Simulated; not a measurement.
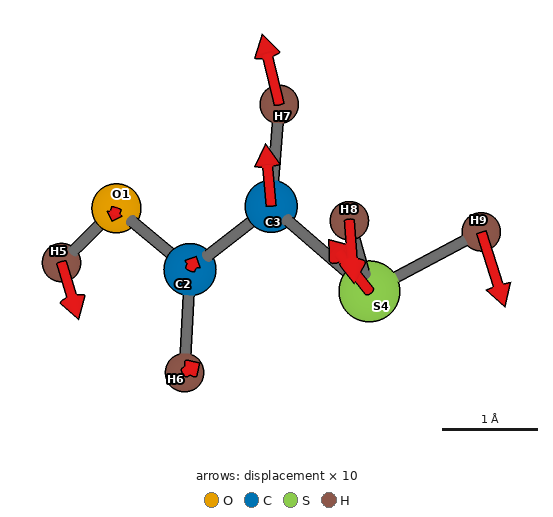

A relaxation of C$_{2}$H$_{5}$OS (charge +1). The starting structure is drawn; red arrows show the displacements, magnified 10 times. The two geometries are superimposed by the best rigid fit.

A ball-and-stick model, seen from a free direction.

The run was meant to prepare an end point of a later path (hydrogen shift) calculation, from a guessed geometry; whether the relaxed structure still is that end point isn't judged here.

Computed with RKS PBE0/6-31G* in the program. Settings: no spin polarisation; force threshold 0.02 eV/Å; at most 50 steps.

### Describe the change and its energy.

The largest moves after the best rigid fit, 0.084 Å, are those of S4 and H9. Largest moves by element: H 0.084 Å, S 0.084 Å, C 0.068 Å, O 0.016 Å. Among the contacts that change: C3–S4 1.772 → 1.733 Å, C2–C3 1.344 → 1.354 Å, C3–H7 1.077 → 1.084 Å. Among the angles between lasting bonds that change: C3–S4–H8 98.9° → 104.2°, C2–C3–S4 119.8° → 116.3°, H8–S4–H9 92.1° → 94.4°. Over 5 geometry steps the energy falls by 1.61 kcal/mol. The largest force component goes from 0.76 to 0.0058 eV/Å. Cost: 17 s on 1 thread of Arm Neoverse V2, on a shared host, peak memory 0.14 GiB.
